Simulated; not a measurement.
```yaml
atoms:
  - { symbol: Hf, position_ang: [0.3145, 0.0420, 0.0016] }
  - { symbol: C, position_ang: [-1.5656, -0.2187, 1.5678] }
  - { symbol: C, position_ang: [-0.8706, 0.9661, 1.9890] }
  - { symbol: C, position_ang: [0.4026, 0.5556, 2.5036] }
  - { symbol: C, position_ang: [0.4945, -0.8574, 2.4008] }
  - { symbol: C, position_ang: [-0.7130, -1.3489, 1.8147] }
  - { symbol: H, position_ang: [-2.5908, -0.2585, 1.1817] }
  - { symbol: H, position_ang: [-1.2451, 1.9960, 1.9480] }
  - { symbol: H, position_ang: [1.1933, 1.2252, 2.8608] }
  - { symbol: H, position_ang: [1.3695, -1.4629, 2.6628] }
  - { symbol: H, position_ang: [-0.9466, -2.4007, 1.6080] }
  - { symbol: C, position_ang: [-1.5663, -0.1459, -1.5719] }
  - { symbol: C, position_ang: [-0.6209, -1.1478, -1.9808] }
  - { symbol: C, position_ang: [0.5292, -0.4671, -2.4969] }
  - { symbol: C, position_ang: [0.3031, 0.9312, -2.4044] }
  - { symbol: C, position_ang: [-0.9882, 1.1450, -1.8273] }
  - { symbol: H, position_ang: [-2.5764, -0.3342, -1.1898] }
  - { symbol: H, position_ang: [-0.7556, -2.2352, -1.9306] }
  - { symbol: H, position_ang: [1.4510, -0.9460, -2.8464] }
  - { symbol: H, position_ang: [1.0214, 1.7155, -2.6690] }
  - { symbol: H, position_ang: [-1.4530, 2.1196, -1.6332] }
  - { symbol: C, position_ang: [1.6330, 1.8778, 0.0968] }
  - { symbol: N, position_ang: [2.2381, 2.8946, 0.1545] }
  - { symbol: C, position_ang: [2.0494, -1.4073, -0.0922] }
  - { symbol: N, position_ang: [2.8925, -2.2378, -0.1476] }
```

Geometry: PBE-D4/def2-SVP; core potentials replace the inner electrons of Hf.

Computed with an electronic-structure code, UKS PBE0-D4/def2-TZVP.

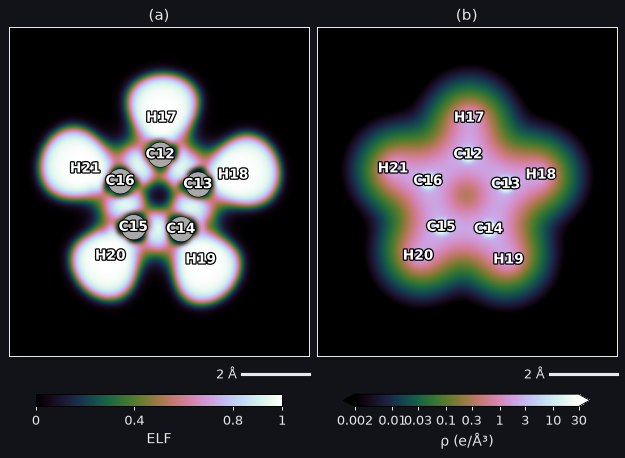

C12H10HfN2 (HfCp2(CN)2) (charge −1, doublet). (a) ELF; (b) electron density on the plane of atoms C15, C14 and H19. Grey discs cover the atomic cores in the ELF map.

Interpret the plot.

Answer.
- The plane passes through C and H nuclei.
- C–C (1.42 Å): ρ is about 2 e/Å³ halfway; the ELF peaks at about 0.95 between the atoms (a covalent bond).
- C–H (1.10 Å): ρ is about 2 e/Å³ halfway; the ELF climbs to about 1 towards the hydrogen, as it does in any bond to H: an ordinary covalent bond to hydrogen.

Run time: the PBE0-D4/def2-TZVP single point behind this (25 atoms in its input) took 3.3 s of wall time on one NVIDIA H100 GPU, with 2 threads of AMD EPYC 7R13. The command was `dft run in.yaml --threads 2 --pin off --events-out ev --progress --plain --max-ram 22528MiB --backend cuda --devices 0, --max-vram 18GiB`. The host and GPU were shared, and the program was a development build.
